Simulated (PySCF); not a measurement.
# C₇H₁₈InN₃ (InMe2(guanMe)): what the fields show

```csv
atom,x (Å),y (Å),z (Å)
In,1.7436,0.0200,1.2468
C,1.3037,0.1392,3.3626
H,0.2224,0.2822,3.5036
H,1.8374,0.9769,3.8360
H,1.6035,-0.7882,3.8734
C,3.6190,-0.0917,0.1731
H,3.4202,-0.2311,-0.8993
H,4.2338,-0.9308,0.5319
H,4.1974,0.8351,0.3045
N,0.1386,1.1256,0.1413
C,-0.6175,2.3296,0.3454
C,-0.4166,-0.0047,-0.2988
N,-1.5406,-0.0180,-1.0970
C,-1.7550,0.9782,-2.1129
C,-2.5543,-1.0292,-0.9521
N,0.1985,-1.1216,0.0927
C,0.1603,-2.3331,-0.6785
H,-1.7030,2.1391,0.4257
H,-0.4738,3.0780,-0.4567
H,-0.3027,2.8141,1.2841
H,-0.8458,1.5780,-2.2407
H,-1.9774,0.4907,-3.0793
H,-2.5942,1.6589,-1.8788
H,-2.3663,-1.6135,-0.0433
H,-2.5977,-1.7228,-1.8121
H,-3.5478,-0.5563,-0.8515
H,1.1552,-2.8075,-0.6779
H,-0.5453,-3.0854,-0.2782
H,-0.1150,-2.1541,-1.7337
```

Geometry: PBE0-D3(BJ)/def2-SVP; core potentials replace the inner electrons of In.

Computed with PBE0/def2-SVPD, SCF density, gas phase, scalar-relativistic core potentials on the heavy atoms (PySCF 2.14.0).

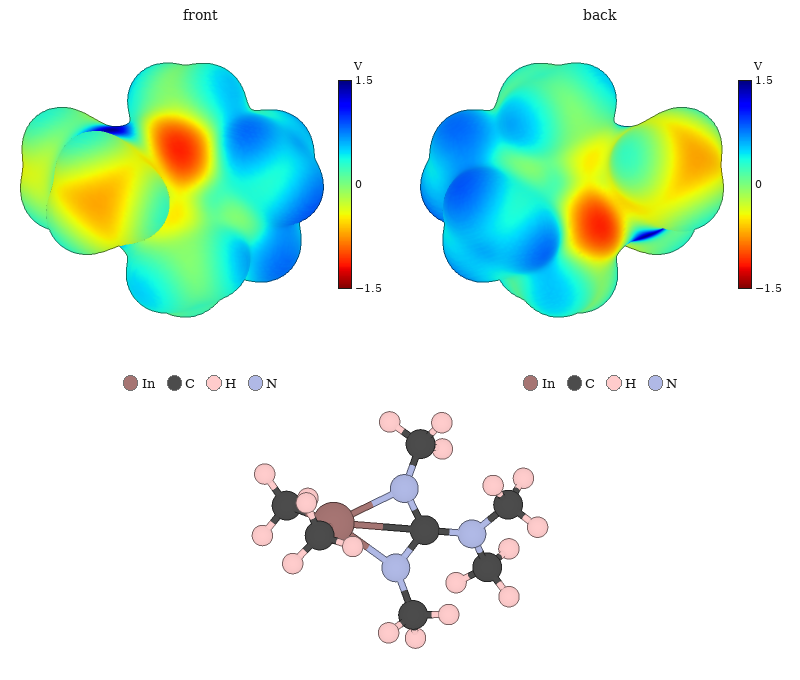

Figure 1. The electrostatic potential painted on the density surface at 0.002 e/bohr³, seen from the front and from behind; the colour scale runs from red (negative) to blue (positive). The bare structure is drawn below in the same view.

Question: Describe the electrostatic potential map.

Answer: The most negative region (about −1.1 V) lies over N10 and N16, the most positive (about +1.3 V) over In1.

Question: How polar is the molecule by this calculation?

Answer: Its dipole moment is 2.77 D.

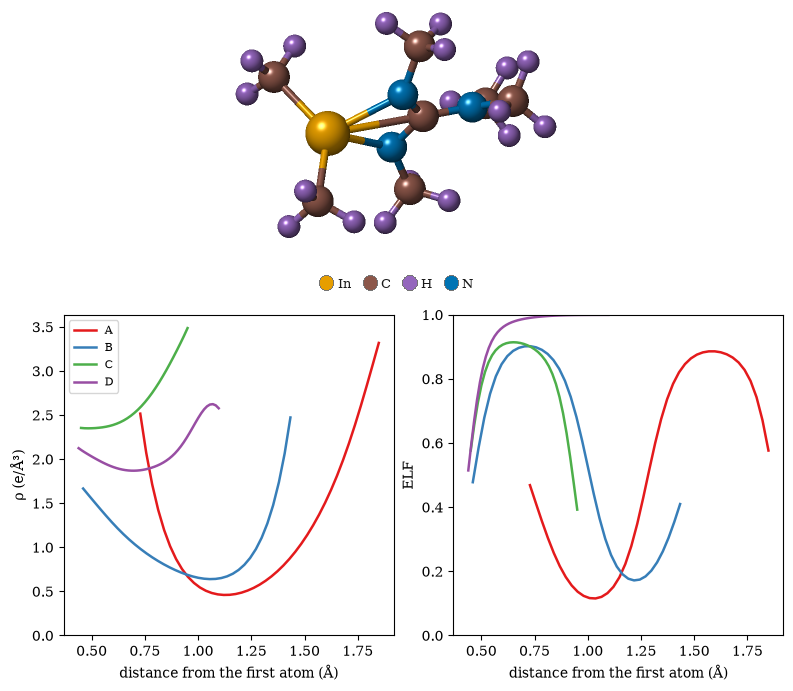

Figure 2. Electron density and ELF along straight lines between neighbouring atoms. The curves leave out the atomic cores. The structure is drawn too.

Question: Which curve belongs to which contact (C–H, C–In, C–N and In–N)? The first atom named is at distance zero.

Answer: Curve A: In–N (2.24 Å): the density is about 0.46 e/Å³ at the midpoint; the ELF peaks at about 0.90 in the valence shell of N, 0.6 Å from its nucleus, and drops to about 0.10 between the two atoms. Curve B: C–In (2.16 Å): the density is about 0.64 e/Å³ at the midpoint; the ELF peaks at about 0.90 in the valence shell of C, 0.7 Å from its nucleus, and drops to about 0.15 between the two atoms. Curve C: C–N (1.33 Å): ρ at the midpoint is about 2.5 e/Å³; the ELF peaks at about 0.90 between the atoms; a covalent bond. Curve D: C–H (1.10 Å): ρ is about 2 e/Å³ halfway; the ELF climbs to about 1 towards the hydrogen, as it does in any bond to H; a covalent bond by its length.

The TDDFT PBE0/def2-SVPD run behind this (29 atoms in its input) needed 2.6 min of wall time on 2 threads of Intel Xeon Platinum 8259CL, with a peak memory of 2.7 GiB. The host was shared with other jobs, which can slow a run.
